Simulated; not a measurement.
## ZnHBrCl2: molecular dynamics (part 1 of 5)

The run: molecular dynamics of ZnHBrCl2. Method and program: RKS PBE0/def2-SVP.

It belongs to a series of runs on one base structure; here: dynamics from the highest image of the converged band. Figures and captions count atoms from 1; the log counts them from 0 in places.

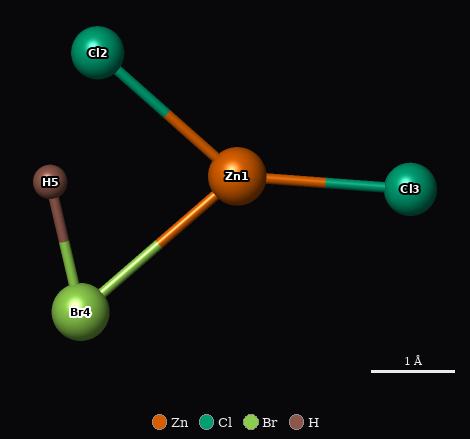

Fig. 1: The input geometry (ball-and-stick view, seen on its broad side; atoms are numbered from 1 in the order of the input). Sticks mark near contacts.

Results in brief:

| quantity | value |
| --- | --- |
| outcome | finished |
| mean temperature over the second half | 726 K |
| trajectory | 200 steps, 100 fs |
| ensemble | nve |
| temperature in the input | 300.0 K |
| time step | 0.5 fs |
| potential energy (last step) | −143484.6351 eV |
| mean-field energy (last step) | −143484.6351 eV |
| largest force (length of the vector) (last step) | 1.212 eV/Å |
| hardware | 2 threads of Intel Xeon (Granite Rapids), 32 GiB of memory available, shared host |
| wall time | 6.1 min (CPU time 12 min) |
| peak memory | 0.29 GiB |

Remarks:

So short a trajectory is not equilibrated.

Input:
```yaml
crystal:
  periodic: [false, false, false]
  atoms:
    - { symbol: Zn, position_ang: [-0.414412, 1.0e-06, 0.025121] }
    - { symbol: Cl, position_ang: [0.203798, -1.0e-06, 2.223898] }
    - { symbol: Cl, position_ang: [0.357643, -1.0e-06, -1.942587] }
    - { symbol: Br, position_ang: [-2.728902, 0.0, 1.006202] }
    - { symbol: H, position_ang: [-1.463826, 0.0, 2.044166] }
basis:
  gaussian: { orbitals: def2-SVP }
hamiltonian:
  xc: pbe0
md:
  timestep: 0.5
  n_steps: 200
  ensemble: nve
  temperature: 300.0
  initial_velocities: maxwell_boltzmann
  seed: 4768
```

Run as:
```bash
dft run input.yaml --threads 2 --pin off --max-ram 3072MiB --backend cpu --events-out ev --progress --plain --runs-dir out
```

Output:
```
Engine: dft, x86_64-unknown-linux-gnu
Functional definition: PBE0
  parameter a = 0.25
  parameter kappa = 0.804
  parameter beta = 0.06672455060314922
  exchange = (1 - a)*pbe_x(kappa = kappa, mu = beta*pi^2/3) + a*exact_x
  correlation = pbe_c(beta = beta)
1038 factors; integrals over basis functions are off by at most 2.7e-4 eV
mean field evaluation 1: about -143482.6993 eV, gradient 3.0e1 eV
mean field evaluation 2: about -143481.4200 eV, gradient 4.2e1 eV
mean field evaluation 4: about -143484.4180 eV, gradient 6.7e-1 eV
mean field evaluation 8: about -143484.4918 eV, gradient 5.9e-2 eV
mean field evaluation 16: about -143484.4918 eV, gradient 7.2e-5 eV
mean field -143484.49182338 eV, -5272.9578172277 hartree, gradient 7.2e-5 eV, S^2 0.000000; 0 other end points of the search recorded, 0 dependent functions left out
the calculation of the forces begins
reference -143484.49185413 eV, -5272.9578183576 hartree; 50, 50 occupied and 54, 54 virtual orbitals, 1038 factors
md step     0: t =     0.00 fs  T =   300.0 K  F+E_penalty+E_count = -143484.49182338 eV  E_kin = 0.116334 eV  conserved = -143484.37548938 eV  (28 SCF iters)
these checks for a lower state are left out or cut short: starts, cluster_reference, orbital_swaps, neighbouring_geometries, increment
1038 factors; integrals over basis functions are off by at most 2.6e-4 eV
mean field -143484.49160173 eV, -5272.9578090819 hartree, gradient 1.7e-5 eV, S^2 0.000000; 0 other end points of the search recorded, 0 dependent functions left out
the calculation of the forces begins
reference -143484.49163247 eV, -5272.9578102117 hartree; 50, 50 occupied and 54, 54 virtual orbitals, 1038 factors
md step     1: t =     0.50 fs  T =   299.5 K  F+E_penalty+E_count = -143484.49160173 eV  E_kin = 0.116129 eV  conserved = -143484.37547247 eV  (30 SCF iters)
[... from here on the SCF iterations and repeated set-up lines of each step are left out, up to the last step ...]
md step     2: t =     1.00 fs  T =   298.1 K  F+E_penalty+E_count = -143484.49106329 eV  E_kin = 0.115604 eV  conserved = -143484.37545907 eV  (30 SCF iters)
md step     3: t =     1.50 fs  T =   296.4 K  F+E_penalty+E_count = -143484.49037481 eV  E_kin = 0.114926 eV  conserved = -143484.37544903 eV  (30 SCF iters)
md step     4: t =     2.00 fs  T =   294.5 K  F+E_penalty+E_count = -143484.48965982 eV  E_kin = 0.114217 eV  conserved = -143484.37544290 eV  (30 SCF iters)
md step     5: t =     2.50 fs  T =   292.8 K  F+E_penalty+E_count = -143484.48899538 eV  E_kin = 0.113555 eV  conserved = -143484.37544070 eV  (30 SCF iters)
md step     6: t =     3.00 fs  T =   291.3 K  F+E_penalty+E_count = -143484.48841195 eV  E_kin = 0.112970 eV  conserved = -143484.37544209 eV  (30 SCF iters)
md step     7: t =     3.50 fs  T =   290.0 K  F+E_penalty+E_count = -143484.48789460 eV  E_kin = 0.112447 eV  conserved = -143484.37544723 eV  (30 SCF iters)
md step     8: t =     4.00 fs  T =   288.6 K  F+E_penalty+E_count = -143484.48738300 eV  E_kin = 0.111927 eV  conserved = -143484.37545596 eV  (30 SCF iters)
md step     9: t =     4.50 fs  T =   287.0 K  F+E_penalty+E_count = -143484.48677295 eV  E_kin = 0.111306 eV  conserved = -143484.37546740 eV  (30 SCF iters)
md step    10: t =     5.00 fs  T =   284.8 K  F+E_penalty+E_count = -143484.48592268 eV  E_kin = 0.110440 eV  conserved = -143484.37548258 eV  (30 SCF iters)
md step    11: t =     5.50 fs  T =   281.5 K  F+E_penalty+E_count = -143484.48465598 eV  E_kin = 0.109156 eV  conserved = -143484.37549953 eV  (30 SCF iters)
md step    12: t =     6.00 fs  T =   276.6 K  F+E_penalty+E_count = -143484.48278075 eV  E_kin = 0.107264 eV  conserved = -143484.37551672 eV  (30 SCF iters)
md step    13: t =     6.50 fs  T =   269.7 K  F+E_penalty+E_count = -143484.48011168 eV  E_kin = 0.104580 eV  conserved = -143484.37553204 eV  (30 SCF iters)
md step    14: t =     7.00 fs  T =   260.4 K  F+E_penalty+E_count = -143484.47650471 eV  E_kin = 0.100962 eV  conserved = -143484.37554266 eV  (30 SCF iters)
md step    15: t =     7.50 fs  T =   248.5 K  F+E_penalty+E_count = -143484.47190044 eV  E_kin = 0.096356 eV  conserved = -143484.37554439 eV  (30 SCF iters)
md step    16: t =     8.00 fs  T =   234.3 K  F+E_penalty+E_count = -143484.46637491 eV  E_kin = 0.090840 eV  conserved = -143484.37553443 eV  (30 SCF iters)
md step    17: t =     8.50 fs  T =   218.3 K  F+E_penalty+E_count = -143484.46018080 eV  E_kin = 0.084670 eV  conserved = -143484.37551105 eV  (30 SCF iters)
md step    18: t =     9.00 fs  T =   201.9 K  F+E_penalty+E_count = -143484.45376743 eV  E_kin = 0.078292 eV  conserved = -143484.37547524 eV  (27 SCF iters)
md step    19: t =     9.50 fs  T =   186.5 K  F+E_penalty+E_count = -143484.44775968 eV  E_kin = 0.072328 eV  conserved = -143484.37543154 eV  (25 SCF iters)
md step    20: t =    10.00 fs  T =   174.1 K  F+E_penalty+E_count = -143484.44288344 eV  E_kin = 0.067495 eV  conserved = -143484.37538812 eV  (25 SCF iters)
md step    21: t =    10.50 fs  T =   166.3 K  F+E_penalty+E_count = -143484.43984011 eV  E_kin = 0.064485 eV  conserved = -143484.37535499 eV  (25 SCF iters)
md step    22: t =    11.00 fs  T =   164.6 K  F+E_penalty+E_count = -143484.43915451 eV  E_kin = 0.063813 eV  conserved = -143484.37534138 eV  (25 SCF iters)
md step    23: t =    11.50 fs  T =   169.4 K  F+E_penalty+E_count = -143484.44103813 eV  E_kin = 0.065686 eV  conserved = -143484.37535247 eV  (24 SCF iters)
md step    24: t =    12.00 fs  T =   180.3 K  F+E_penalty+E_count = -143484.44531380 eV  E_kin = 0.069926 eV  conserved = -143484.37538736 eV  (23 SCF iters)
md step    25: t =    12.50 fs  T =   196.0 K  F+E_penalty+E_count = -143484.45143123 eV  E_kin = 0.075992 eV  conserved = -143484.37543915 eV  (24 SCF iters)
md step    26: t =    13.00 fs  T =   214.2 K  F+E_penalty+E_count = -143484.45857181 eV  E_kin = 0.083074 eV  conserved = -143484.37549743 eV  (24 SCF iters)
md step    27: t =    13.50 fs  T =   232.8 K  F+E_penalty+E_count = -143484.46580910 eV  E_kin = 0.090258 eV  conserved = -143484.37555111 eV  (25 SCF iters)
md step    28: t =    14.00 fs  T =   249.3 K  F+E_penalty+E_count = -143484.47227788 eV  E_kin = 0.096686 eV  conserved = -143484.37559165 eV  (24 SCF iters)
md step    29: t =    14.50 fs  T =   262.2 K  F+E_penalty+E_count = -143484.47730748 eV  E_kin = 0.101693 eV  conserved = -143484.37561451 eV  (31 SCF iters)
md step    30: t =    15.00 fs  T =   270.5 K  F+E_penalty+E_count = -143484.48049565 eV  E_kin = 0.104876 eV  conserved = -143484.37561918 eV  (31 SCF iters)
md step    31: t =    15.50 fs  T =   273.6 K  F+E_penalty+E_count = -143484.48172155 eV  E_kin = 0.106113 eV  conserved = -143484.37560814 eV  (31 SCF iters)
md step    32: t =    16.00 fs  T =   272.1 K  F+E_penalty+E_count = -143484.48111192 eV  E_kin = 0.105526 eV  conserved = -143484.37558551 eV  (31 SCF iters)
md step    33: t =    16.50 fs  T =   266.7 K  F+E_penalty+E_count = -143484.47898103 eV  E_kin = 0.103425 eV  conserved = -143484.37555579 eV  (25 SCF iters)
md step    34: t =    17.00 fs  T =   258.5 K  F+E_penalty+E_count = -143484.47576241 eV  E_kin = 0.100240 eV  conserved = -143484.37552274 eV  (25 SCF iters)
md step    35: t =    17.50 fs  T =   248.7 K  F+E_penalty+E_count = -143484.47194704 eV  E_kin = 0.096457 eV  conserved = -143484.37549028 eV  (25 SCF iters)
md step    36: t =    18.00 fs  T =   238.7 K  F+E_penalty+E_count = -143484.46802979 eV  E_kin = 0.092569 eV  conserved = -143484.37546034 eV  (25 SCF iters)
md step    37: t =    18.50 fs  T =   229.6 K  F+E_penalty+E_count = -143484.46447281 eV  E_kin = 0.089038 eV  conserved = -143484.37543442 eV  (26 SCF iters)
md step    38: t =    19.00 fs  T =   222.5 K  F+E_penalty+E_count = -143484.46167945 eV  E_kin = 0.086266 eV  conserved = -143484.37541360 eV  (26 SCF iters)
md step    39: t =    19.50 fs  T =   218.1 K  F+E_penalty+E_count = -143484.45997766 eV  E_kin = 0.084579 eV  conserved = -143484.37539820 eV  (27 SCF iters)
md step    40: t =    20.00 fs  T =   217.2 K  F+E_penalty+E_count = -143484.45961169 eV  E_kin = 0.084223 eV  conserved = -143484.37538839 eV  (24 SCF iters)
md step    41: t =    20.50 fs  T =   220.1 K  F+E_penalty+E_count = -143484.46073810 eV  E_kin = 0.085354 eV  conserved = -143484.37538413 eV  (24 SCF iters)
md step    42: t =    21.00 fs  T =   227.0 K  F+E_penalty+E_count = -143484.46342504 eV  E_kin = 0.088040 eV  conserved = -143484.37538533 eV  (24 SCF iters)
md step    43: t =    21.50 fs  T =   237.9 K  F+E_penalty+E_count = -143484.46765336 eV  E_kin = 0.092262 eV  conserved = -143484.37539184 eV  (24 SCF iters)
md step    44: t =    22.00 fs  T =   252.5 K  F+E_penalty+E_count = -143484.47331872 eV  E_kin = 0.097915 eV  conserved = -143484.37540350 eV  (25 SCF iters)
md step    45: t =    22.50 fs  T =   270.3 K  F+E_penalty+E_count = -143484.48023448 eV  E_kin = 0.104814 eV  conserved = -143484.37542020 eV  (24 SCF iters)
md step    46: t =    23.00 fs  T =   290.6 K  F+E_penalty+E_count = -143484.48813498 eV  E_kin = 0.112693 eV  conserved = -143484.37544174 eV  (24 SCF iters)
md step    47: t =    23.50 fs  T =   312.6 K  F+E_penalty+E_count = -143484.49668024 eV  E_kin = 0.121212 eV  conserved = -143484.37546775 eV  (23 SCF iters)
md step    48: t =    24.00 fs  T =   335.2 K  F+E_penalty+E_count = -143484.50546318 eV  E_kin = 0.129966 eV  conserved = -143484.37549762 eV  (26 SCF iters)
md step    49: t =    24.50 fs  T =   357.1 K  F+E_penalty+E_count = -143484.51402134 eV  E_kin = 0.138491 eV  conserved = -143484.37553032 eV  (25 SCF iters)
md step    50: t =    25.00 fs  T =   377.3 K  F+E_penalty+E_count = -143484.52185634 eV  E_kin = 0.146292 eV  conserved = -143484.37556445 eV  (30 SCF iters)
md step    51: t =    25.50 fs  T =   394.2 K  F+E_penalty+E_count = -143484.52846233 eV  E_kin = 0.152866 eV  conserved = -143484.37559654 eV  (31 SCF iters)
md step    52: t =    26.00 fs  T =   406.8 K  F+E_penalty+E_count = -143484.53337212 eV  E_kin = 0.157749 eV  conserved = -143484.37562316 eV  (31 SCF iters)
md step    53: t =    26.50 fs  T =   414.1 K  F+E_penalty+E_count = -143484.53621531 eV  E_kin = 0.160576 eV  conserved = -143484.37563965 eV  (31 SCF iters)
md step    54: t =    27.00 fs  T =   415.6 K  F+E_penalty+E_count = -143484.53679029 eV  E_kin = 0.161149 eV  conserved = -143484.37564095 eV  (31 SCF iters)
md step    55: t =    27.50 fs  T =   411.4 K  F+E_penalty+E_count = -143484.53513889 eV  E_kin = 0.159516 eV  conserved = -143484.37562301 eV  (31 SCF iters)
md step    56: t =    28.00 fs  T =   402.3 K  F+E_penalty+E_count = -143484.53160418 eV  E_kin = 0.156020 eV  conserved = -143484.37558421 eV  (31 SCF iters)
md step    57: t =    28.50 fs  T =   390.2 K  F+E_penalty+E_count = -143484.52684670 eV  E_kin = 0.151319 eV  conserved = -143484.37552757 eV  (31 SCF iters)
md step    58: t =    29.00 fs  T =   377.4 K  F+E_penalty+E_count = -143484.52179224 eV  E_kin = 0.146331 eV  conserved = -143484.37546129 eV  (25 SCF iters)
md step    59: t =    29.50 fs  T =   366.5 K  F+E_penalty+E_count = -143484.51750086 eV  E_kin = 0.142103 eV  conserved = -143484.37539833 eV  (24 SCF iters)
md step    60: t =    30.00 fs  T =   360.0 K  F+E_penalty+E_count = -143484.51496989 eV  E_kin = 0.139618 eV  conserved = -143484.37535237 eV  (27 SCF iters)
md step    61: t =    30.50 fs  T =   360.0 K  F+E_penalty+E_count = -143484.51492126 eV  E_kin = 0.139587 eV  conserved = -143484.37533451 eV  (24 SCF iters)
md step    62: t =    31.00 fs  T =   366.9 K  F+E_penalty+E_count = -143484.51763487 eV  E_kin = 0.142286 eV  conserved = -143484.37534874 eV  (24 SCF iters)
md step    63: t =    31.50 fs  T =   380.4 K  F+E_penalty+E_count = -143484.52288846 eV  E_kin = 0.147498 eV  conserved = -143484.37539057 eV  (24 SCF iters)
md step    64: t =    32.00 fs  T =   398.6 K  F+E_penalty+E_count = -143484.53002431 eV  E_kin = 0.154576 eV  conserved = -143484.37544878 eV  (24 SCF iters)
md step    65: t =    32.50 fs  T =   419.3 K  F+E_penalty+E_count = -143484.53811774 eV  E_kin = 0.162608 eV  conserved = -143484.37550989 eV  (26 SCF iters)
md step    66: t =    33.00 fs  T =   440.0 K  F+E_penalty+E_count = -143484.54618604 eV  E_kin = 0.170624 eV  conserved = -143484.37556186 eV  (25 SCF iters)
md step    67: t =    33.50 fs  T =   458.5 K  F+E_penalty+E_count = -143484.55337539 eV  E_kin = 0.177778 eV  conserved = -143484.37559693 eV  (25 SCF iters)
md step    68: t =    34.00 fs  T =   473.1 K  F+E_penalty+E_count = -143484.55908232 eV  E_kin = 0.183470 eV  conserved = -143484.37561282 eV  (31 SCF iters)
md step    69: t =    34.50 fs  T =   483.2 K  F+E_penalty+E_count = -143484.56299730 eV  E_kin = 0.187386 eV  conserved = -143484.37561139 eV  (31 SCF iters)
md step    70: t =    35.00 fs  T =   488.6 K  F+E_penalty+E_count = -143484.56508487 eV  E_kin = 0.189488 eV  conserved = -143484.37559652 eV  (31 SCF iters)
md step    71: t =    35.50 fs  T =   489.9 K  F+E_penalty+E_count = -143484.56552744 eV  E_kin = 0.189954 eV  conserved = -143484.37557313 eV  (25 SCF iters)
md step    72: t =    36.00 fs  T =   487.7 K  F+E_penalty+E_count = -143484.56465502 eV  E_kin = 0.189110 eV  conserved = -143484.37554495 eV  (26 SCF iters)
md step    73: t =    36.50 fs  T =   483.2 K  F+E_penalty+E_count = -143484.56288229 eV  E_kin = 0.187367 eV  conserved = -143484.37551510 eV  (24 SCF iters)
md step    74: t =    37.00 fs  T =   477.5 K  F+E_penalty+E_count = -143484.56065831 eV  E_kin = 0.185172 eV  conserved = -143484.37548601 eV  (24 SCF iters)
md step    75: t =    37.50 fs  T =   471.8 K  F+E_penalty+E_count = -143484.55843115 eV  E_kin = 0.182972 eV  conserved = -143484.37545893 eV  (24 SCF iters)
md step    76: t =    38.00 fs  T =   467.3 K  F+E_penalty+E_count = -143484.55662649 eV  E_kin = 0.181192 eV  conserved = -143484.37543445 eV  (24 SCF iters)
md step    77: t =    38.50 fs  T =   464.8 K  F+E_penalty+E_count = -143484.55563484 eV  E_kin = 0.180222 eV  conserved = -143484.37541273 eV  (24 SCF iters)
md step    78: t =    39.00 fs  T =   465.2 K  F+E_penalty+E_count = -143484.55580357 eV  E_kin = 0.180409 eV  conserved = -143484.37539421 eV  (25 SCF iters)
md step    79: t =    39.50 fs  T =   469.5 K  F+E_penalty+E_count = -143484.55742849 eV  E_kin = 0.182049 eV  conserved = -143484.37537962 eV  (25 SCF iters)
md step    80: t =    40.00 fs  T =   478.0 K  F+E_penalty+E_count = -143484.56074225 eV  E_kin = 0.185372 eV  conserved = -143484.37537004 eV  (24 SCF iters)
md step    81: t =    40.50 fs  T =   491.3 K  F+E_penalty+E_count = -143484.56589703 eV  E_kin = 0.190530 eV  conserved = -143484.37536710 eV  (25 SCF iters)
md step    82: t =    41.00 fs  T =   509.5 K  F+E_penalty+E_count = -143484.57293930 eV  E_kin = 0.197566 eV  conserved = -143484.37537317 eV  (27 SCF iters)
md step    83: t =    41.50 fs  T =   532.2 K  F+E_penalty+E_count = -143484.58177642 eV  E_kin = 0.206385 eV  conserved = -143484.37539143 eV  (26 SCF iters)
md step    84: t =    42.00 fs  T =   558.9 K  F+E_penalty+E_count = -143484.59213525 eV  E_kin = 0.216711 eV  conserved = -143484.37542422 eV  (25 SCF iters)
md step    85: t =    42.50 fs  T =   588.1 K  F+E_penalty+E_count = -143484.60352369 eV  E_kin = 0.228049 eV  conserved = -143484.37547429 eV  (30 SCF iters)
md step    86: t =    43.00 fs  T =   618.0 K  F+E_penalty+E_count = -143484.61520085 eV  E_kin = 0.239659 eV  conserved = -143484.37554173 eV  (30 SCF iters)
md step    87: t =    43.50 fs  T =   646.1 K  F+E_penalty+E_count = -143484.62618325 eV  E_kin = 0.250560 eV  conserved = -143484.37562369 eV  (30 SCF iters)
md step    88: t =    44.00 fs  T =   669.5 K  F+E_penalty+E_count = -143484.63530937 eV  E_kin = 0.259599 eV  conserved = -143484.37570988 eV  (30 SCF iters)
md step    89: t =    44.50 fs  T =   685.0 K  F+E_penalty+E_count = -143484.64140182 eV  E_kin = 0.265619 eV  conserved = -143484.37578284 eV  (30 SCF iters)
md step    90: t =    45.00 fs  T =   690.4 K  F+E_penalty+E_count = -143484.64353711 eV  E_kin = 0.267719 eV  conserved = -143484.37581809 eV  (30 SCF iters)
md step    91: t =    45.50 fs  T =   685.0 K  F+E_penalty+E_count = -143484.64140495 eV  E_kin = 0.265612 eV  conserved = -143484.37579271 eV  (30 SCF iters)
md step    92: t =    46.00 fs  T =   670.4 K  F+E_penalty+E_count = -143484.63564848 eV  E_kin = 0.259956 eV  conserved = -143484.37569291 eV  (30 SCF iters)
md step    93: t =    46.50 fs  T =   651.1 K  F+E_penalty+E_count = -143484.62802471 eV  E_kin = 0.252494 eV  conserved = -143484.37553114 eV  (30 SCF iters)
md step    94: t =    47.00 fs  T =   633.9 K  F+E_penalty+E_count = -143484.62117858 eV  E_kin = 0.245827 eV  conserved = -143484.37535118 eV  (31 SCF iters)
md step    95: t =    47.50 fs  T =   626.0 K  F+E_penalty+E_count = -143484.61795669 eV  E_kin = 0.242739 eV  conserved = -143484.37521779 eV  (25 SCF iters)
md step    96: t =    48.00 fs  T =   632.4 K  F+E_penalty+E_count = -143484.62042973 eV  E_kin = 0.245242 eV  conserved = -143484.37518822 eV  (24 SCF iters)
md step    97: t =    48.50 fs  T =   654.4 K  F+E_penalty+E_count = -143484.62904393 eV  E_kin = 0.253763 eV  conserved = -143484.37528141 eV  (24 SCF iters)
md step    98: t =    49.00 fs  T =   688.2 K  F+E_penalty+E_count = -143484.64235058 eV  E_kin = 0.266885 eV  conserved = -143484.37546579 eV  (25 SCF iters)
md step    99: t =    49.50 fs  T =   726.7 K  F+E_penalty+E_count = -143484.65748379 eV  E_kin = 0.281808 eV  conserved = -143484.37567614 eV  (30 SCF iters)
md step   100: t =    50.00 fs  T =   761.5 K  F+E_penalty+E_count = -143484.67114464 eV  E_kin = 0.295299 eV  conserved = -143484.37584609 eV  (31 SCF iters)
md step   101: t =    50.50 fs  T =   785.7 K  F+E_penalty+E_count = -143484.68061661 eV  E_kin = 0.304682 eV  conserved = -143484.37593439 eV  (27 SCF iters)
md step   102: t =    51.00 fs  T =   795.5 K  F+E_penalty+E_count = -143484.68441690 eV  E_kin = 0.308484 eV  conserved = -143484.37593324 eV  (31 SCF iters)
md step   103: t =    51.50 fs  T =   790.6 K  F+E_penalty+E_count = -143484.68245161 eV  E_kin = 0.306592 eV  conserved = -143484.37585920 eV  (31 SCF iters)
md step   104: t =    52.00 fs  T =   773.8 K  F+E_penalty+E_count = -143484.67578558 eV  E_kin = 0.300045 eV  conserved = -143484.37574052 eV  (30 SCF iters)
md step   105: t =    52.50 fs  T =   749.4 K  F+E_penalty+E_count = -143484.66622298 eV  E_kin = 0.290618 eV  conserved = -143484.37560493 eV  (31 SCF iters)
md step   106: t =    53.00 fs  T =   723.1 K  F+E_penalty+E_count = -143484.65587310 eV  E_kin = 0.280398 eV  conserved = -143484.37547479 eV  (31 SCF iters)
md step   107: t =    53.50 fs  T =   699.9 K  F+E_penalty+E_count = -143484.64679000 eV  E_kin = 0.271424 eV  conserved = -143484.37536562 eV  (25 SCF iters)
md step   108: t =    54.00 fs  T =   684.5 K  F+E_penalty+E_count = -143484.64071063 eV  E_kin = 0.265423 eV  conserved = -143484.37528809 eV  (24 SCF iters)
md step   109: t =    54.50 fs  T =   679.8 K  F+E_penalty+E_count = -143484.63887258 eV  E_kin = 0.263623 eV  conserved = -143484.37524980 eV  (24 SCF iters)
md step   110: t =    55.00 fs  T =   687.6 K  F+E_penalty+E_count = -143484.64188449 eV  E_kin = 0.266628 eV  conserved = -143484.37525695 eV  (24 SCF iters)
md step   111: t =    55.50 fs  T =   707.4 K  F+E_penalty+E_count = -143484.64962860 eV  E_kin = 0.274314 eV  conserved = -143484.37531417 eV  (26 SCF iters)
```
